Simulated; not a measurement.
## Geometry relaxation of Cu16N (part 1 of 2)

Cu16N (slab, 17 atoms in the cell), computed with DFT PBE, scalar-relativistic, plane waves, PAW, no spin polarisation.

The input holds or restrains some coordinates. It belongs to a series of runs on one base structure; here: start relaxed. Figures and captions count atoms from 1; the log counts them from 0 in places.

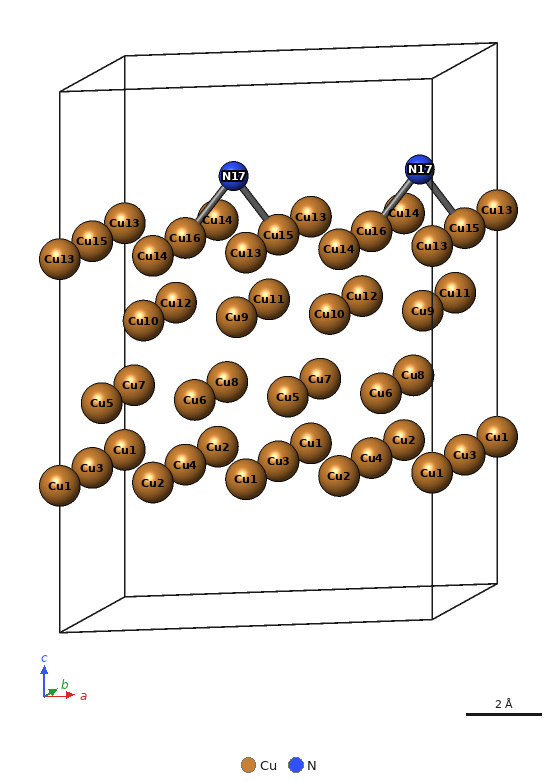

**Figure 1.** The starting structure (ball-and-stick view of the 2 × 1 repeat of the cell, with the vacuum cut short, seen slightly off an axis; bonded neighbours outside the cell are drawn too; atoms are numbered from 1 in the order of the input). An atom can appear more than once, as a periodic image.

Input
```yaml
crystal:
  lattice:
    - [5.105311, 0.0, 0.0]
    - [2.552655, 4.421329, 0.0]
    - [0.0, 0.0, 18.252703]
  atoms:
    - { symbol: Cu, position: [0.0, 0.0, 0.0547864] }
    - { symbol: Cu, position: [0.5, 0.0, 0.0547864] }
    - { symbol: Cu, position: [0.0, 0.5, 0.0547864] }
    - { symbol: Cu, position: [0.5, 0.5, 0.0547864] }
    - { symbol: Cu, position: [0.1666667, 0.1666667, 0.1689741] }
    - { symbol: Cu, position: [0.6666667, 0.1666667, 0.1689741] }
    - { symbol: Cu, position: [0.1666667, 0.6666667, 0.1689741] }
    - { symbol: Cu, position: [0.6666667, 0.6666667, 0.1689741] }
    - { symbol: Cu, position: [-0.1666667, 0.3333333, 0.2831618] }
    - { symbol: Cu, position: [0.3333333, 0.3333333, 0.2831618] }
    - { symbol: Cu, position: [-0.1666667, 0.8333333, 0.2831618] }
    - { symbol: Cu, position: [0.3333333, 0.8333333, 0.2831618] }
    - { symbol: Cu, position: [0.0, 0.0, 0.3973495] }
    - { symbol: Cu, position: [0.5, 0.0, 0.3973495] }
    - { symbol: Cu, position: [0.0, 0.5, 0.3973495] }
    - { symbol: Cu, position: [0.5, 0.5, 0.3973495] }
    - { symbol: "N", position: [0.7626305, 0.4893528, 0.4888428] }
basis:
  ecutwfc: 420.0
kpoints:
  mp_grid: { grid: [3, 3, 1] }
hamiltonian:
  xc: pbe
scf:
  occupations: { method: fermi_dirac, width: 0.1 }
  lower_state_search: "off"
relax:
  f_tol: 0.08
  max_steps: 25
  adjacent_minimum: "off"
  constraints: [{ sites: [0, 1, 2, 3] }]
```

Launched with:
```bash
dft run input.yaml --threads 4 --pin off --max-ram 10240MiB --backend cpu --events-out ev --progress --plain --runs-dir out
```

The program's output
```
Engine: dft, x86_64-unknown-linux-gnu
Pseudopotentials: kind: paw
Pseudopotential: Cu, paw, valence charge 19, recommended cutoff 420 eV (normal), Cu.paw
Pseudopotential: N, paw, valence charge 5, recommended cutoff 420 eV (normal), N.paw
Functional definition: PBE
  parameter kappa = 0.804
  parameter beta = 0.06672455060314922
  exchange = pbe_x(kappa = kappa, mu = beta*pi^2/3)
  correlation = pbe_c(beta = beta)
Crystal: 17 atoms, lattice volume = 412.005 Å³
Basis set: ecut = 420 eV, 8095 PW (Γ), exchange–correlation on 72×72×250 points (8 copies of the dense FFT grid, shifted against one another)
Bands: 186, of which v1, the nominal top of the filled ones, is band 155 counted from 1 (154 counted from 0)
Symmetry: 1 space group operations
Space group: P1 (ITA 1), of the structure as read, at distance tolerance 7.4e-5 Å
k-points: 5 of 9 (time reversal used)
Non-local potential: Cu, projectors of the file, l = 0: 3, l = 1: 2, l = 2: 3, l = 3: 1
Non-local potential: N, projectors of the file, l = 0: 2, l = 1: 2, l = 2: 1
PAW form: soft (Blöchl's): semilocal exchange-correlation on the pseudo side does not see the compensation charge
PAW one-centre angular grid: Cu, 590 points (default); XC on 64 Gauss nodes
PAW one-centre angular grid: N, 110 points (default); XC on 64 Gauss nodes
Initial density: superposition of atomic densities (neutral atoms: chi_scale 0, normalization atom), corrected by the library's trained network
Initial wavefunctions: pseudopotential atomic-orbital guess
Functional: x = pbe(κ = 0.804, μ = 0.2195149727645171), c = pbe(β = 0.06672455060314922)
SCF iter   1: F=—  HF=-106379.824584 eV  |F-HF|=—  |Δ(HF+E_count)|=         —  Δρ=1.49e-2  dr2=8.60e0  ethr=1.77e-3  ⟨swp⟩=6.2  Hψ=3631  notcnv=0  defer=59
preconditioner: auto → LDOS  [metal: Δε(μ)=0.043 eV  Ē_g=8.753 eV  σ=0.100 eV  W_gap=0.11  n_scr=122 (ndim 8)  ℏωp=24.6 eV  f_vac=0.480  D(μ)=9.44/eV (n_scr^D=64)  β→1.0]
SCF iter   2: F=—  HF=-106379.581791 eV  |F-HF|=—  |Δ(HF+E_count)|=   2.43e-1  Δρ=5.71e-3  dr2=2.64e-1  ethr=1.77e-3  ⟨swp⟩=2.8  Hψ=1137  notcnv=0  defer=80
SCF iter   3: F=—  HF=-106379.608226 eV  |F-HF|=—  |Δ(HF+E_count)|=   2.64e-2  Δρ=4.63e-3  dr2=9.02e-2  ethr=8.55e-5  ⟨swp⟩=2.0  Hψ=1363  notcnv=0  defer=81
SCF iter   4: F=—  HF=-106379.598603 eV  |F-HF|=—  |Δ(HF+E_count)|=   9.62e-3  Δρ=2.39e-3  dr2=2.29e-2  ethr=2.92e-5  ⟨swp⟩=2.0  Hψ=1450  notcnv=0  defer=81
SCF iter   5: F=—  HF=-106379.596328 eV  |F-HF|=—  |Δ(HF+E_count)|=   2.28e-3  Δρ=5.50e-4  dr2=1.04e-3  ethr=7.41e-6  ⟨swp⟩=2.0  Hψ=1249  notcnv=0  defer=81
SCF iter   6: F=—  HF=-106379.596381 eV  |F-HF|=—  |Δ(HF+E_count)|=   5.29e-5  Δρ=3.11e-4  dr2=2.95e-4  ethr=3.38e-7  ⟨swp⟩=3.4  Hψ=2082  notcnv=0  defer=81
SCF iter   7: F=-106379.596419 eV  HF=-106379.596419 eV  |F-HF|=2.64e-7  |Δ(HF+E_count)|=   3.79e-5  Δρ=7.99e-5  dr2=2.85e-5  ethr=3.24e-8  ⟨swp⟩=3.6  Hψ=3780  notcnv=0
SCF 1 converged in 7 iterations: F = -106379.596419 eV  dr2 = 2.85e-5
  greatest PAW one-centre occupation: 1.000 electrons in one spin orbital (limit 2), on the Cu atom at site 13 (counted from 0), in its partial waves of l = 0
relax step   1: F+E_penalty+E_count = -106379.59641852 eV  Δ(F+E_penalty+E_count) = +0.000e0 eV  max|allowed force component| = 3.864e0 eV/Å  Δτ_max = 0.0000 Å  (7 SCF iters, dr2 threshold 1.00e-4 eV, accepted)
Initial density: handed on by an earlier stage of this run
Initial wavefunctions: those handed on with the density
iter 1 solved again at ethr=2.95e-4 eV; its pass at ethr=3.10e-3 eV (dr2=9.11e-1 eV) is discarded
SCF iter   1: F=—  HF=-106380.374902 eV  |F-HF|=—  |Δ(HF+E_count)|=         —  Δρ=1.26e-2  dr2=9.74e-1  ethr=2.95e-4  ⟨swp⟩=1.2  Hψ=2985  notcnv=0  defer=81
preconditioner: auto → LDOS  [metal: Δε(μ)=0.072 eV  Ē_g=8.791 eV  σ=0.100 eV  W_gap=0.18  n_scr=122 (ndim 8)  ℏωp=24.6 eV  f_vac=0.482  D(μ)=9.85/eV (n_scr^D=66)  β→1.0]
SCF iter   2: F=—  HF=-106380.287903 eV  |F-HF|=—  |Δ(HF+E_count)|=   8.70e-2  Δρ=2.96e-3  dr2=2.72e-2  ethr=2.95e-4  ⟨swp⟩=2.2  Hψ=1379  notcnv=0  defer=81
SCF iter   3: F=—  HF=-106380.300502 eV  |F-HF|=—  |Δ(HF+E_count)|=   1.26e-2  Δρ=4.40e-3  dr2=5.05e-2  ethr=8.79e-6  ⟨swp⟩=3.0  Hψ=2128  notcnv=0  defer=81
SCF iter   4: F=—  HF=-106380.292323 eV  |F-HF|=—  |Δ(HF+E_count)|=   8.18e-3  Δρ=2.13e-3  dr2=1.30e-2  ethr=8.79e-6  ⟨swp⟩=2.0  Hψ=1630  notcnv=0  defer=81
SCF iter   5: F=—  HF=-106380.290351 eV  |F-HF|=—  |Δ(HF+E_count)|=   1.97e-3  Δρ=6.01e-4  dr2=1.14e-3  ethr=4.22e-6  ⟨swp⟩=2.0  Hψ=1345  notcnv=0  defer=81
SCF iter   6: F=—  HF=-106380.290335 eV  |F-HF|=—  |Δ(HF+E_count)|=   1.67e-5  Δρ=3.88e-4  dr2=4.26e-4  ethr=3.70e-7  ⟨swp⟩=2.4  Hψ=1849  notcnv=0  defer=81
SCF iter   7: F=—  HF=-106380.290325 eV  |F-HF|=—  |Δ(HF+E_count)|=   9.80e-6  Δρ=1.58e-4  dr2=7.31e-5  ethr=3.24e-8  ⟨swp⟩=3.2  Hψ=3651  notcnv=0
SCF iter   8: F=-106380.290333 eV  HF=-106380.290332 eV  |F-HF|=1.13e-6  |Δ(HF+E_count)|=   7.13e-6  Δρ=4.84e-5  dr2=7.12e-6  ethr=2.36e-8  ⟨swp⟩=4.0  Hψ=2831  notcnv=0
SCF 2 converged in 8 iterations: F = -106380.290333 eV  dr2 = 7.12e-6
relax step   2: F+E_penalty+E_count = -106380.29033312 eV  Δ(F+E_penalty+E_count) = -6.939e-1 eV  max|allowed force component| = 2.984e0 eV/Å  Δτ_max = 0.1948 Å  (8 SCF iters, dr2 threshold 1.00e-4 eV, accepted)
iter 1 solved again at ethr=2.10e-4 eV; its pass at ethr=3.10e-3 eV (dr2=6.50e-1 eV) is discarded
SCF iter   1: F=—  HF=-106380.842311 eV  |F-HF|=—  |Δ(HF+E_count)|=         —  Δρ=1.32e-2  dr2=6.67e-1  ethr=2.10e-4  ⟨swp⟩=2.0  Hψ=3400  notcnv=0  defer=82
preconditioner: auto → LDOS  [metal: Δε(μ)=0.078 eV  Ē_g=8.833 eV  σ=0.100 eV  W_gap=0.19  n_scr=122 (ndim 8)  ℏωp=24.6 eV  f_vac=0.483  D(μ)=9.78/eV (n_scr^D=66)  β→1.0]
SCF iter   2: F=—  HF=-106380.744104 eV  |F-HF|=—  |Δ(HF+E_count)|=   9.82e-2  Δρ=3.21e-3  dr2=4.14e-2  ethr=2.10e-4  ⟨swp⟩=2.6  Hψ=1381  notcnv=0  defer=82
SCF iter   3: F=—  HF=-106380.751544 eV  |F-HF|=—  |Δ(HF+E_count)|=   7.44e-3  Δρ=4.93e-3  dr2=6.91e-2  ethr=1.34e-5  ⟨swp⟩=3.0  Hψ=2211  notcnv=0  defer=82
SCF iter   4: F=—  HF=-106380.740385 eV  |F-HF|=—  |Δ(HF+E_count)|=   1.12e-2  Δρ=1.78e-3  dr2=9.96e-3  ethr=1.34e-5  ⟨swp⟩=2.0  Hψ=1608  notcnv=0  defer=82
SCF iter   5: F=—  HF=-106380.739629 eV  |F-HF|=—  |Δ(HF+E_count)|=   7.56e-4  Δρ=9.66e-4  dr2=2.60e-3  ethr=3.22e-6  ⟨swp⟩=2.0  Hψ=1593  notcnv=0  defer=82
SCF iter   6: F=—  HF=-106380.739289 eV  |F-HF|=—  |Δ(HF+E_count)|=   3.40e-4  Δρ=3.60e-4  dr2=3.90e-4  ethr=8.43e-7  ⟨swp⟩=2.0  Hψ=1590  notcnv=0  defer=82
SCF iter   7: F=-106380.739277 eV  HF=-106380.739279 eV  |F-HF|=2.27e-6  |Δ(HF+E_count)|=   1.02e-5  Δρ=9.25e-5  dr2=2.84e-5  ethr=3.24e-8  ⟨swp⟩=3.2  Hψ=3801  notcnv=0
SCF 3 converged in 7 iterations: F = -106380.739277 eV  dr2 = 2.84e-5
relax step   3: F+E_penalty+E_count = -106380.73927705 eV  Δ(F+E_penalty+E_count) = -4.489e-1 eV  max|allowed force component| = 6.932e-1 eV/Å  Δτ_max = 0.1949 Å  (7 SCF iters, dr2 threshold 1.00e-4 eV, accepted)
iter 1 solved again at ethr=1.20e-4 eV; its pass at ethr=3.10e-3 eV (dr2=3.71e-1 eV) is discarded
SCF iter   1: F=—  HF=-106381.012541 eV  |F-HF|=—  |Δ(HF+E_count)|=         —  Δρ=1.07e-2  dr2=4.08e-1  ethr=1.20e-4  ⟨swp⟩=2.0  Hψ=3587  notcnv=0  defer=84
preconditioner: auto → LDOS  [metal: Δε(μ)=0.093 eV  Ē_g=8.866 eV  σ=0.100 eV  W_gap=0.23  n_scr=122 (ndim 8)  ℏωp=24.6 eV  f_vac=0.488  D(μ)=10.01/eV (n_scr^D=66)  β→1.0]
SCF iter   2: F=—  HF=-106380.949569 eV  |F-HF|=—  |Δ(HF+E_count)|=   6.30e-2  Δρ=6.29e-3  dr2=1.27e-1  ethr=1.20e-4  ⟨swp⟩=2.8  Hψ=1651  notcnv=0  defer=84
SCF iter   3: F=—  HF=-106380.939179 eV  |F-HF|=—  |Δ(HF+E_count)|=   1.04e-2  Δρ=6.25e-3  dr2=9.99e-2  ethr=4.11e-5  ⟨swp⟩=2.0  Hψ=1704  notcnv=0  defer=84
SCF iter   4: F=—  HF=-106380.922750 eV  |F-HF|=—  |Δ(HF+E_count)|=   1.64e-2  Δρ=1.42e-3  dr2=5.91e-3  ethr=3.23e-5  ⟨swp⟩=2.0  Hψ=1580  notcnv=0  defer=84
SCF iter   5: F=—  HF=-106380.921436 eV  |F-HF|=—  |Δ(HF+E_count)|=   1.31e-3  Δρ=6.95e-4  dr2=1.14e-3  ethr=1.91e-6  ⟨swp⟩=2.0  Hψ=1468  notcnv=0  defer=84
SCF iter   6: F=—  HF=-106380.921229 eV  |F-HF|=—  |Δ(HF+E_count)|=   2.08e-4  Δρ=1.83e-4  dr2=1.07e-4  ethr=3.68e-7  ⟨swp⟩=2.0  Hψ=1393  notcnv=0  defer=84
SCF iter   7: F=—  HF=-106380.921263 eV  |F-HF|=—  |Δ(HF+E_count)|=   3.44e-5  Δρ=9.04e-5  dr2=4.42e-5  ethr=3.47e-8  ⟨swp⟩=2.0  Hψ=1482  notcnv=0  defer=84
SCF iter   8: F=-106380.921266 eV  HF=-106380.921277 eV  |F-HF|=1.02e-5  |Δ(HF+E_count)|=   1.34e-5  Δρ=5.82e-5  dr2=1.64e-5  ethr=9.72e-9  ⟨swp⟩=4.2  Hψ=2871  notcnv=0
SCF 4 converged in 8 iterations: F = -106380.921266 eV  dr2 = 1.64e-5
relax step   4: F+E_penalty+E_count = -106380.92126631 eV  Δ(F+E_penalty+E_count) = -1.820e-1 eV  max|allowed force component| = 3.713e-1 eV/Å  Δτ_max = 0.2000 Å  (8 SCF iters, dr2 threshold 3.00e-5 eV, accepted)
SCF iter   1: F=—  HF=-106381.137337 eV  |F-HF|=—  |Δ(HF+E_count)|=         —  Δρ=1.25e-2  dr2=4.32e-1  ethr=1.17e-3  ⟨swp⟩=4.4  Hψ=2143  notcnv=0  defer=86
preconditioner: auto → LDOS  [metal: Δε(μ)=0.085 eV  Ē_g=8.871 eV  σ=0.100 eV  W_gap=0.21  n_scr=122 (ndim 8)  ℏωp=24.6 eV  f_vac=0.489  D(μ)=10.66/eV (n_scr^D=66)  β→1.0]
SCF iter   2: F=—  HF=-106381.085604 eV  |F-HF|=—  |Δ(HF+E_count)|=   5.17e-2  Δρ=9.21e-3  dr2=2.01e-1  ethr=1.40e-4  ⟨swp⟩=2.8  Hψ=2049  notcnv=0  defer=81
SCF iter   3: F=—  HF=-106381.061097 eV  |F-HF|=—  |Δ(HF+E_count)|=   2.45e-2  Δρ=7.00e-3  dr2=1.32e-1  ethr=6.50e-5  ⟨swp⟩=2.2  Hψ=1670  notcnv=0  defer=81
SCF iter   4: F=—  HF=-106381.045693 eV  |F-HF|=—  |Δ(HF+E_count)|=   1.54e-2  Δρ=3.36e-3  dr2=3.15e-2  ethr=4.26e-5  ⟨swp⟩=2.0  Hψ=1196  notcnv=0  defer=81
SCF iter   5: F=—  HF=-106381.041074 eV  |F-HF|=—  |Δ(HF+E_count)|=   4.62e-3  Δρ=9.92e-4  dr2=3.07e-3  ethr=1.02e-5  ⟨swp⟩=2.0  Hψ=1559  notcnv=0  defer=81
SCF iter   6: F=—  HF=-106381.040402 eV  |F-HF|=—  |Δ(HF+E_count)|=   6.72e-4  Δρ=2.52e-4  dr2=2.41e-4  ethr=9.95e-7  ⟨swp⟩=2.0  Hψ=1270  notcnv=0  defer=81
SCF iter   7: F=—  HF=-106381.040501 eV  |F-HF|=—  |Δ(HF+E_count)|=   9.86e-5  Δρ=1.01e-4  dr2=3.31e-5  ethr=7.81e-8  ⟨swp⟩=2.0  Hψ=1586  notcnv=0  defer=81
SCF iter   8: F=—  HF=-106381.040542 eV  |F-HF|=—  |Δ(HF+E_count)|=   4.11e-5  Δρ=7.99e-5  dr2=2.39e-5  ethr=2.79e-9  ⟨swp⟩=5.0  Hψ=3425  notcnv=0
SCF iter   9: F=-106381.040546 eV  HF=-106381.040551 eV  |F-HF|=4.52e-6  |Δ(HF+E_count)|=   8.73e-6  Δρ=3.40e-5  dr2=6.80e-6  ethr=2.79e-9  ⟨swp⟩=3.2  Hψ=3069  notcnv=0
SCF 5 converged in 9 iterations: F = -106381.040546 eV  dr2 = 6.80e-6
relax step   5: F+E_penalty+E_count = -106381.04054628 eV  Δ(F+E_penalty+E_count) = -1.193e-1 eV  max|allowed force component| = 5.768e-1 eV/Å  Δτ_max = 0.1955 Å  (9 SCF iters, dr2 threshold 8.62e-6 eV, accepted)
SCF iter   1: F=—  HF=-106381.277759 eV  |F-HF|=—  |Δ(HF+E_count)|=         —  Δρ=9.40e-3  dr2=3.17e-1  ethr=1.46e-3  ⟨swp⟩=4.6  Hψ=2128  notcnv=0  defer=79
preconditioner: auto → LDOS  [metal: Δε(μ)=0.082 eV  Ē_g=8.844 eV  σ=0.100 eV  W_gap=0.20  n_scr=122 (ndim 8)  ℏωp=24.6 eV  f_vac=0.489  D(μ)=10.66/eV (n_scr^D=66)  β→1.0]
SCF iter   2: F=—  HF=-106381.216754 eV  |F-HF|=—  |Δ(HF+E_count)|=   6.10e-2  Δρ=6.31e-3  dr2=1.22e-1  ethr=1.03e-4  ⟨swp⟩=3.0  Hψ=2002  notcnv=0  defer=83
SCF iter   3: F=—  HF=-106381.195247 eV  |F-HF|=—  |Δ(HF+E_count)|=   2.15e-2  Δρ=5.04e-3  dr2=6.71e-2  ethr=3.96e-5  ⟨swp⟩=2.8  Hψ=1905  notcnv=0  defer=83
SCF iter   4: F=—  HF=-106381.184824 eV  |F-HF|=—  |Δ(HF+E_count)|=   1.04e-2  Δρ=1.39e-3  dr2=6.56e-3  ethr=2.17e-5  ⟨swp⟩=2.0  Hψ=1575  notcnv=0  defer=83
SCF iter   5: F=—  HF=-106381.183981 eV  |F-HF|=—  |Δ(HF+E_count)|=   8.43e-4  Δρ=8.11e-4  dr2=1.92e-3  ethr=2.12e-6  ⟨swp⟩=2.0  Hψ=1532  notcnv=0  defer=83
SCF iter   6: F=—  HF=-106381.183753 eV  |F-HF|=—  |Δ(HF+E_count)|=   2.28e-4  Δρ=2.46e-4  dr2=3.02e-4  ethr=6.20e-7  ⟨swp⟩=2.0  Hψ=1277  notcnv=0  defer=83
SCF iter   7: F=—  HF=-106381.183775 eV  |F-HF|=—  |Δ(HF+E_count)|=   2.21e-5  Δρ=1.42e-4  dr2=9.13e-5  ethr=3.09e-8  ⟨swp⟩=3.2  Hψ=3735  notcnv=0
SCF iter   8: F=-106381.183766 eV  HF=-106381.183789 eV  |F-HF|=2.31e-5  |Δ(HF+E_count)|=   1.37e-5  Δρ=7.85e-5  dr2=2.76e-5  ethr=2.95e-8  ⟨swp⟩=4.0  Hψ=2869  notcnv=0
SCF 6 converged in 8 iterations: F = -106381.183766 eV  dr2 = 2.76e-5
relax step   6: F+E_penalty+E_count = -106381.18376561 eV  Δ(F+E_penalty+E_count) = -1.432e-1 eV  max|allowed force component| = 2.629e-1 eV/Å  Δτ_max = 0.2000 Å  (8 SCF iters, dr2 threshold 9.55e-5 eV, accepted)
SCF iter   1: F=—  HF=-106381.399296 eV  |F-HF|=—  |Δ(HF+E_count)|=         —  Δρ=1.05e-2  dr2=3.59e-1  ethr=1.26e-3  ⟨swp⟩=5.2  Hψ=2155  notcnv=0  defer=81
preconditioner: auto → LDOS  [metal: Δε(μ)=0.075 eV  Ē_g=8.843 eV  σ=0.100 eV  W_gap=0.18  n_scr=122 (ndim 8)  ℏωp=24.6 eV  f_vac=0.488  D(μ)=10.54/eV (n_scr^D=66)  β→1.0]
SCF iter   2: F=—  HF=-106381.310545 eV  |F-HF|=—  |Δ(HF+E_count)|=   8.88e-2  Δρ=7.21e-3  dr2=1.67e-1  ethr=1.16e-4  ⟨swp⟩=3.0  Hψ=2090  notcnv=0  defer=85
SCF iter   3: F=—  HF=-106381.279824 eV  |F-HF|=—  |Δ(HF+E_count)|=   3.07e-2  Δρ=6.20e-3  dr2=1.03e-1  ethr=5.42e-5  ⟨swp⟩=2.6  Hψ=1815  notcnv=0  defer=85
SCF iter   4: F=—  HF=-106381.264564 eV  |F-HF|=—  |Δ(HF+E_count)|=   1.53e-2  Δρ=1.87e-3  dr2=1.03e-2  ethr=3.33e-5  ⟨swp⟩=2.0  Hψ=1334  notcnv=0  defer=85
SCF iter   5: F=—  HF=-106381.262847 eV  |F-HF|=—  |Δ(HF+E_count)|=   1.72e-3  Δρ=9.71e-4  dr2=2.51e-3  ethr=3.32e-6  ⟨swp⟩=2.0  Hψ=1611  notcnv=0  defer=85
SCF iter   6: F=—  HF=-106381.262470 eV  |F-HF|=—  |Δ(HF+E_count)|=   3.77e-4  Δρ=2.00e-4  dr2=2.18e-4  ethr=8.13e-7  ⟨swp⟩=2.0  Hψ=1274  notcnv=0  defer=85
SCF iter   7: F=—  HF=-106381.262496 eV  |F-HF|=—  |Δ(HF+E_count)|=   2.63e-5  Δρ=1.40e-4  dr2=8.99e-5  ethr=7.06e-8  ⟨swp⟩=2.0  Hψ=1332  notcnv=0  defer=85
SCF iter   8: F=—  HF=-106381.262508 eV  |F-HF|=—  |Δ(HF+E_count)|=   1.17e-5  Δρ=8.20e-5  dr2=3.00e-5  ethr=2.91e-8  ⟨swp⟩=2.6  Hψ=1396  notcnv=0  defer=85
SCF iter   9: F=-106381.262505 eV  HF=-106381.262508 eV  |F-HF|=3.43e-6  |Δ(HF+E_count)|=   4.00e-7  Δρ=2.79e-5  dr2=5.47e-6  ethr=4.64e-9  ⟨swp⟩=4.4  Hψ=3043  notcnv=0
SCF 7 converged in 9 iterations: F = -106381.262505 eV  dr2 = 5.47e-6
relax step   7: F+E_penalty+E_count = -106381.26250497 eV  Δ(F+E_penalty+E_count) = -7.874e-2 eV  max|allowed force component| = 5.791e-2 eV/Å  Δτ_max = 0.1944 Å  (9 SCF iters, dr2 threshold 1.44e-5 eV, accepted)
iter 1 solved again at ethr=1.77e-9 eV; its pass at ethr=3.10e-3 eV (dr2=5.46e-6 eV) is discarded
SCF iter   1: F=—  HF=-106381.262526 eV  |F-HF|=—  |Δ(HF+E_count)|=         —  Δρ=2.79e-5  dr2=5.45e-6  ethr=1.77e-9  ⟨swp⟩=1.0  Hψ=2180  notcnv=0  defer=85
preconditioner: auto → LDOS  [metal: Δε(μ)=0.069 eV  Ē_g=8.863 eV  σ=0.100 eV  W_gap=0.17  n_scr=122 (ndim 8)  ℏωp=24.6 eV  f_vac=0.488  D(μ)=10.66/eV (n_scr^D=66)  β→1.0]
SCF iter   2: F=—  HF=-106381.262510 eV  |F-HF|=—  |Δ(HF+E_count)|=   1.60e-5  Δρ=3.99e-5  dr2=3.95e-6  ethr=1.76e-9  ⟨swp⟩=2.0  Hψ=1529  notcnv=0  defer=85
SCF iter   3: F=—  HF=-106381.262510 eV  |F-HF|=—  |Δ(HF+E_count)|=   5.33e-8  Δρ=2.29e-5  dr2=1.72e-6  ethr=1.28e-9  ⟨swp⟩=2.0  Hψ=1616  notcnv=0  defer=85
SCF iter   4: F=—  HF=-106381.262510 eV  |F-HF|=—  |Δ(HF+E_count)|=   8.51e-9  Δρ=7.76e-6  dr2=2.13e-7  ethr=5.58e-10  ⟨swp⟩=2.0  Hψ=1088  notcnv=0  defer=85
SCF iter   5: F=-106381.262510 eV  HF=-106381.262510 eV  |F-HF|=7.71e-10  |Δ(HF+E_count)|=  3.06e-10  Δρ=1.52e-6  dr2=1.11e-8  ethr=3.24e-11  ⟨swp⟩=5.0  Hψ=3300  notcnv=0
SCF 8 converged in 5 iterations: F = -106381.262510 eV  dr2 = 1.11e-8
relax step   8: F+E_penalty+E_count = -106381.26251017 eV  Δ(F+E_penalty+E_count) = -5.197e-6 eV  max|allowed force component| = 5.721e-2 eV/Å  Δτ_max = 0.0000 Å  (5 SCF iters, accepted)
```

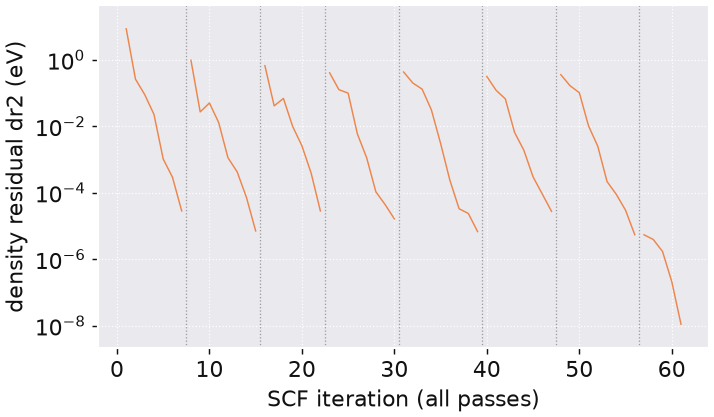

**Figure 2.** Convergence of the self-consistent field: density residual dr2 against the SCF iteration. The dotted lines part the SCF passes of the relaxation: geometry steps, rejected trials and re-solves on a re-selected basis. The 8 passes take 5 to 9 iterations each, 61 in all.

Time and hardware: the PBE relaxation behind this (17 atoms in its input) needed 69 s of wall time on 4 threads of Intel Xeon at 2.8 GHz (Skylake/Cascade Lake), with a peak memory of 1.7 GiB. The host was shared, so the time is rough. The program was a development build.
